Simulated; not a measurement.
# I(V) of Ni(111) / 4 layers graphene / Ni(111), part 3 of 3

Aim: the current through Ni(111) / 4 layers graphene / Ni(111) against voltage, with the density solved under bias.

unnamed code; plane-wave DFT, PBE+D3(BJ), PAW files, collinear spin; relaxation of a short slab with its lowest layers held; PAW set soft_1 (the session's first sound run).

So far. Step 2 (Relaxing the junction's middle): The largest force component on a free atom ends at 0.024 eV/Å, under the tolerance of 0.03, after 4 steps.

### 3. Current against voltage (continued)

Level of this step: plane-wave DFT, PBE, PAW files, collinear spin; density and current solved under bias between two reservoirs (Landauer), middle relaxed in a short slab, bulk layers laid on; PAW set soft_1.

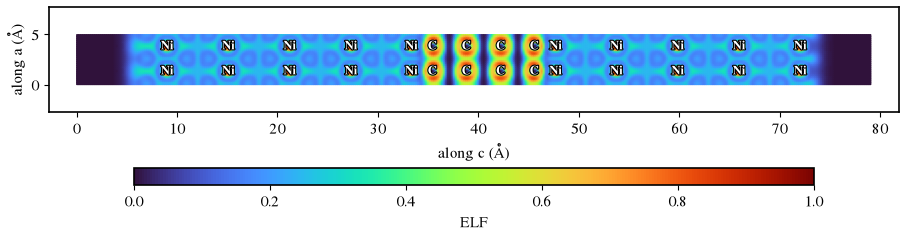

ELF in the ca plane at fractional y = 1.000, with atoms of Ni and C within 0.2 Å of it. It is the smooth field of the valence electrons, not physical close to the nuclei. The map starts off the cell's origin, so that atoms lie inside it.

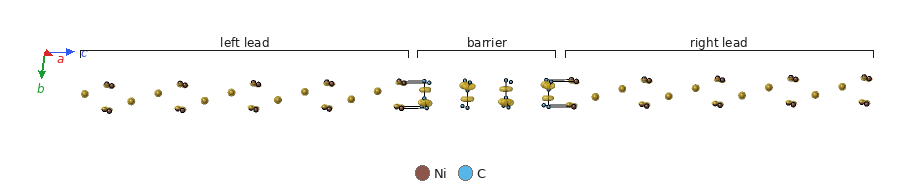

Surface of ELF = 0.85. Bonds to atoms that aren't drawn are left out.

The biased cycles converged, and the potential of a lead differs from one period to the next by at most 26 meV, within some hundredths of an eV as wanted.

By hand: at 1 V the transmission averages 2.0e-5 per spin between −V/2 and V/2, so I ≈ G0 T V = 7.748×10⁻⁵ S × 2.0e-5 × 1 V = 1.5e-9 A, against 1.5e-9 A from the program's sum.

### 4. Differences of the sweep

u

This step: plane-wave DFT, PBE, PAW files, collinear spin; density and current solved under bias between two reservoirs (Landauer), differences of the sweep; PAW set soft_1.

dI/dV by differences against bias:

| bias (V) | dI/dV by differences (G0 a cell) |
| --- | --- |
| 0.125 | 3.6e-5 |
| 0.375 | 3.0e-6 |
| 0.750 | 2.0e-5 |

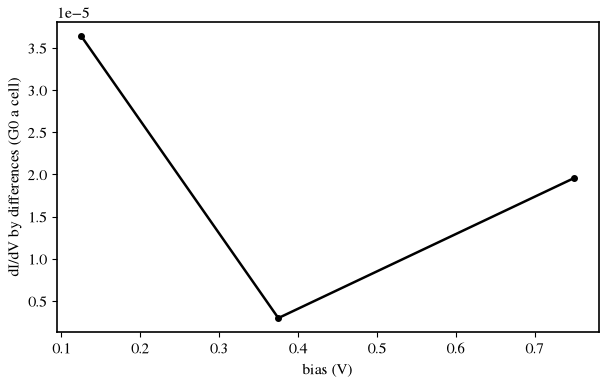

dI/dV by differences against bias.

### 5. The sweep with antiparallel moments

The upper electrode's moments are turned round and all else is kept, so that majority electrons of one side must enter minority states of the other.

t

This step: plane-wave DFT, PBE, PAW files, collinear spin; density and current solved under bias between two reservoirs (Landauer), middle relaxed in a short slab, bulk layers laid on; PAW set soft_1.

Input file input.yaml:

```yaml
crystal:
  lattice:
    - [2.4918442969, 0.0, 0.0]
    - [-1.2459221485, 2.1580004634, 0.0]
    - [0.0, 0.0, 79.0862685469]
  atoms:
    - { symbol: Ni, position: [0.6666666667, 0.3333333333, 0.0885109404], spin: 1.0 }
    - { symbol: Ni, position: [0.0, 0.0, 0.1142370542], spin: 1.0 }
    - { symbol: Ni, position: [0.3333333333, 0.6666666667, 0.1399631681], spin: 1.0 }
    - { symbol: Ni, position: [0.6666666667, 0.3333333333, 0.1656892819], spin: 1.0 }
    - { symbol: Ni, position: [0.0, 0.0, 0.1914153958], spin: 1.0 }
    - { symbol: Ni, position: [0.3333333333, 0.6666666667, 0.2171415096], spin: 1.0 }
    - { symbol: Ni, position: [0.6666666667, 0.3333333333, 0.2428676235], spin: 1.0 }
    - { symbol: Ni, position: [0.0, 0.0, 0.2685937373], spin: 1.0 }
    - { symbol: Ni, position: [0.3333333333, 0.6666666667, 0.2943198512], spin: 1.0 }
    - { symbol: Ni, position: [0.6666666667, 0.3333333333, 0.320045965], spin: 1.0 }
    - { symbol: Ni, position: [0.0, 0.0, 0.3457720789], spin: 1.0 }
    - { symbol: Ni, position: [0.3333333333, 0.6666666667, 0.3714981927], spin: 1.0 }
    - { symbol: Ni, position: [0.6666666667, 0.3333333333, 0.3966199476], spin: 1.0 }
    - { symbol: Ni, position: [0.0, 0.0, 0.4218160707], spin: 1.0 }
    - { symbol: C, position: [0.0, 0.0, 0.4484112005] }
    - { symbol: C, position: [0.3333333333, 0.6666666667, 0.448406209] }
    - { symbol: C, position: [0.0, 0.0, 0.4911819195] }
    - { symbol: C, position: [0.6666666667, 0.3333333333, 0.4911730656] }
    - { symbol: C, position: [0.0, 0.0, 0.5344008354] }
    - { symbol: C, position: [0.3333333333, 0.6666666667, 0.5344091478] }
    - { symbol: C, position: [0.0, 0.0, 0.5767558525] }
    - { symbol: C, position: [0.6666666667, 0.3333333333, 0.5767650365] }
    - { symbol: Ni, position: [0.0, 0.0, 0.6033352452], spin: -1.0 }
    - { symbol: Ni, position: [0.3333333333, 0.6666666667, 0.6285018073], spin: -1.0 }
    - { symbol: Ni, position: [0.6666666667, 0.3333333333, 0.6542279211], spin: -1.0 }
    - { symbol: Ni, position: [0.0, 0.0, 0.679954035], spin: -1.0 }
    - { symbol: Ni, position: [0.3333333333, 0.6666666667, 0.7056801488], spin: -1.0 }
    - { symbol: Ni, position: [0.6666666667, 0.3333333333, 0.7314062627], spin: -1.0 }
    - { symbol: Ni, position: [0.0, 0.0, 0.7571323765], spin: -1.0 }
    - { symbol: Ni, position: [0.3333333333, 0.6666666667, 0.7828584904], spin: -1.0 }
    - { symbol: Ni, position: [0.6666666667, 0.3333333333, 0.8085846042], spin: -1.0 }
    - { symbol: Ni, position: [0.0, 0.0, 0.8343107181], spin: -1.0 }
    - { symbol: Ni, position: [0.3333333333, 0.6666666667, 0.8600368319], spin: -1.0 }
    - { symbol: Ni, position: [0.6666666667, 0.3333333333, 0.8857629458], spin: -1.0 }
    - { symbol: Ni, position: [0.0, 0.0, 0.9114890596], spin: -1.0 }
magnetization:
  spin_polarized: true
kpoints:
  mp_grid: { grid: [9, 9, 1] }
hamiltonian:
  xc: pbe
  pseudopotentials: { kind: paw, paw: { folder: soft_1 } }
scf:
  occupations: { method: fermi_dirac, width: 0.1 }
  max_iter: 80
output:
  current_voltage:
    leads: [[4, 5], [29, 30]]
    bias: [0.25, 0.5, 1.0]
    kmesh: [24, 24]
    de: 0.036
    electrode_ends: [13, 22]
  write_potential: true
  write_density: true
  volumetric_format: npy
```

Started as:

```console
> dft run input.yaml --threads 4 --pin off --max-ram 15360MiB --backend cpu --events-out ev --progress --plain --runs-dir out
```

Numbers of over 12 decimals in the logs are rounded to 6 here.

What it wrote:

```text
Engine: dft, aarch64-unknown-linux-gnu
Pseudopotentials: kind: paw
Pseudopotential: Ni, paw, valence charge 18, recommended cutoff 420 eV (normal), soft_1/Ni.paw
Pseudopotential: C, paw, valence charge 4, recommended cutoff 420 eV (normal), soft_1/C.paw
Functional definition: PBE
  parameter kappa = 0.804
  parameter beta = 0.066725
  exchange = pbe_x(kappa = kappa, mu = beta*pi^2/3)
  correlation = pbe_c(beta = beta)
Crystal: 35 atoms, lattice volume = 425.279 Å³
Basis set: ecut = 420 eV, 8011 PW (Γ)
Bands: 327, of which v1, the nominal top of the filled ones, is band 259 counted from 1 (258 counted from 0)
Symmetry: 6 space group operations
Space group: P3m1 (ITA 156), of the structure as read, at distance tolerance 7.5e-5 Å
Magnetic group: BNS 156.49 (UNI 1279), of the structure as read, at distance tolerance 7.5e-5 Å
k-points: 12 of 81 (time reversal used)
Non-local potential: Ni, projectors of the file, l = 0: 3, l = 1: 2, l = 2: 3, l = 3: 1
Non-local potential: C, projectors of the file, l = 0: 2, l = 1: 2, l = 2: 1
PAW form: soft (Blöchl's): semilocal exchange-correlation on the pseudo side does not see the compensation charge
PAW one-centre angular grid: Ni, 590 points (default); XC on 64 Gauss nodes
PAW one-centre angular grid: C, 110 points (default); XC on 64 Gauss nodes
Starting moments: Σ|m| = 27 μB on 27 of 35 sites
Initial wavefunctions: pseudopotential atomic-orbital guess
Functional: x = pbe(κ = 0.804, μ = 0.219515), c = pbe(β = 0.066725)
SCF iter   1: F=—  HF=-159661.692343 eV  |F-HF|=—  |Δ(HF+E_count)|=         —  Δρ=4.26e-2 (↑4.26e-2 ↓4.24e-2)  dr2=3.26e1  dr2_m=3.23e-1  M=0.789 μB ∫|m|=24.447 μB  β_m=0.30  ethr=3.10e-3  ⟨swp⟩=6.2  Hψ=30861  notcnv=0  defer=291
Mixer restart at iter 1: flushing history
preconditioner: auto → LDOS  [metal: Δε(μ)=0.006 eV  Ē_g=8.899 eV  σ=0.100 eV  W_gap=0.01  n_scr=70 (ndim 8)  ℏωp=31.3 eV  f_vac=0.164  D(μ)=44.75/eV (n_scr^D=594)]
spin=Collinear: LDOS preconditioning applied to the charge; magnetization (m = ρ↑ − ρ↓) channel mixes plain (no charge-response kernel on spin).
SCF iter   2: F=—  HF=-159660.444241 eV  |F-HF|=—  |Δ(HF+E_count)|=    1.25e0  Δρ=2.20e-2 (↑2.18e-2 ↓2.20e-2)  dr2=7.12e0  dr2_m=5.66e-1  M=0.769 μB ∫|m|=22.227 μB  β_m=0.34  ethr=3.10e-3  ⟨swp⟩=2.3  Hψ=13070  notcnv=0  defer=921
SCF iter   3: F=—  HF=-159668.437453 eV  |F-HF|=—  |Δ(HF+E_count)|=    7.99e0  Δρ=1.65e-2 (↑1.64e-2 ↓1.65e-2)  dr2=4.79e0  dr2_m=6.48e-1  M=0.745 μB ∫|m|=21.340 μB  β_m=0.55  ethr=1.37e-3  ⟨swp⟩=2.6  Hψ=12180  notcnv=0  defer=921
[...]
bias +0 V, iteration  7: dr2 1.65e-3 eV, mean Fermi level 12.9174 eV
bias +0 V, iteration  8: dr2 7.34e-4 eV, mean Fermi level 12.9173 eV
[...]
bias +1 V, iteration 23: dr2 3.00e-6 eV, mean Fermi level 12.9224 eV
bias +1 V, iteration 24: dr2 3.65e-7 eV, mean Fermi level 12.9224 eV
bias +1 V, iteration 25: dr2 6.61e-7 eV, mean Fermi level 12.9224 eV
bias +1 V, iteration 26: dr2 5.95e-8 eV, mean Fermi level 12.9224 eV
transmission: 574 of 5734 steps passed
transmission: 1150 of 5734 steps passed
[...]
transmission: 4017 of 5734 steps passed
WARN: the run was ended behind the SCF: a stop after 4512 completed steps of the transmission. The result of record stands; what else was asked for is given out only as far as it was finished by then, or is formed of that. The run will not end as completed
SCF converged after 19 iterations
Magnetization: 0.5447 μB (259.2723 up, 258.7277 down)
Absolute magnetization: 18.2626 μB (∫|ρ↑−ρ↓|, with the PAW one-centre terms)
Spin contamination: 5.7895 ħ² per cell (⟨S²⟩ above its minimum at these occupations)
Per-site moments (μB) at R_I (Å): [(0.676993, 1.027886), (0.670647, 1.027886), (0.627895, 1.027886), (0.616516, 1.027886), (0.616578, 1.027886), (0.620883, 1.027886), (0.620219, 1.027886), (0.624155, 1.027886), (0.622567, 1.027886), (0.620601, 1.027886), (0.615949, 1.027886), (0.602521, 1.011852), (0.586555, 1.011852), (0.530348, 0.867615), (-0.011739, 0.593450), (0.021337, 0.593450), (-0.000576507, 0.593450), (0.000 [...]
Free energy (F): -159678.057740 eV
Harris-Foulkes:  -159678.057740 eV  (|F-HF|=3.83e-8)
Internal energy: -159676.573483 eV  (E = F + TS)
E sigma→0 (E₀):  -159677.315612 eV
Entropy (-TS):   -1.484257 eV (-42.407 meV/atom)
Fermi energy:    12.914081 eV
--- Per-component energies (eV) ---
  E_band       = -10103.430340
  E_kinetic    = 9862.943323
  E_local      = -1108229.145908  (includes V_loc(G=0)·N_el)
  E_nonlocal   = -2982.484892
  E_hartree    = 555928.312136
  E_xc         = -3419.134675
  E_vxc        = -4389.347211  (∫ρ·V_xc dr)
  E_paw        = -45525.401274  (= ΣΔE_a)
  E_vpaw       = -16222.180009  (= ΣTr[D̂ρ^β])
  E_aug_tail   = 0.027780  (compensation charges beyond the density's cutoff)
  E_ewald      = 434688.310026
  E_smearing   = -1.484257  (= −TS)
  E_closure    = 0.000000  (closes the sum)
  Σ components = -159678.057740   (vs F -159678.057740, Δ=0.00e0)
--- Band table (eV; the first three rows and the last of 24) ---
  k-point 0 ↑: bands = [... 255 lower, 12.2306, 12.2336, 12.2480, 12.2480, 12.2498, 12.2498, 12.2552, 12.2552, ... 64 higher]
  k-point 1 ↑: bands = [... 255 lower, 12.1527, 12.1817, 12.2251, 12.2396, 12.2617, 12.2986, 12.3125, 12.3200, ... 64 higher]
  k-point 2 ↑: bands = [... 255 lower, 12.2480, 12.2745, 12.2855, 12.3228, 12.3491, 12.3876, 12.3976, 12.4650, ... 64 higher]
  k-point 11 ↓: bands = [... 255 lower, 12.9917, 12.9934, 13.0317, 13.0383, 13.0387, 13.1542, 13.2480, 13.5917, ... 64 higher]
Error: SIGTERM received: cancelled by the caller after 4512 completed steps of the transmission, in an analysis behind the self-consistent cycle: that cycle's result was reported, and what else the deck asks for behind it is given out only as far as it was finished by then, or is formed of that: a resume of the run directory makes the rest
```

It took 69 min on 4 threads of Arm Neoverse V1, shared host; peak memory 5.2 GiB.

The run was cut off at the time limit after its SCF loop had closed; no result of it is taken.

The program's message: “Error: SIGTERM received: cancelled by the caller after 4512 completed steps of the transmission, in an analysis behind the self-consistent cycle: that cycle's result was reported, and what else the de …”

### 6. What came out

```
conductance at 0 V        : 1.2e11 S/m²
current density at 0.25 V : 1.31e10 A/m²
current density at 0.5 V  : 1.42e10 A/m²
current density at 1 V    : 2.83e10 A/m²
voltage drop at 1 V       : 0.999 V
```

In words: The junction passes 2.8e10 A/m² at 1 V and has a conductance of 1.2e11 S/m² at 0 V. With 8.3e-5 G0 per surface cell the junction is in the tunnelling regime. 99.9 % of the bias falls between the cuts in the two leads at 1 V, the rest at the reservoirs. I/V changes by a factor of 0.54 from 0.25 to 1 V: the curve is sublinear. The conductance at 0 V is 2.3 times I/V at 0.25 V: the 0 V transmission averaged over ±0.125 eV is 1.5e-4; the step from there to 3.6e-5 is the change of the transmission under bias. At 0.25 V, 0.5 V and 1 V over twice as many electrons sit in bound states, filled by the side they lie on, as have moved at the junction, so that rule weighs in the charge and the field there. The program's estimate of what unresolved edges and levels may hide is 1.9 times the current at worst; it passes a fifth at 0.25, 0.5 and 1 V, so those currents, and ratios taken from them, are uncertain by as much. On every other k-point the current differs by up to 14 % (at 0.25 V), so the mesh isn't converged. Near the Fermi level graphene has states only about the K points; elsewhere in the zone it is a barrier, so the current depends on which wavevectors the leads offer. One magnetic start was tried, and the two spins conduct in parallel without mixing. The graphene is strained by 1.3 % in plane.

[Logs are printed without paths, hosts, clocks, repeated set-up lines and the standing remarks that a program may print on its own settings, such as how far it seeks lower states.]

[Hosts, paths, dates, database ids (printed as entryN), source tags and the programs' standing remarks are cut or masked in the printed files.]
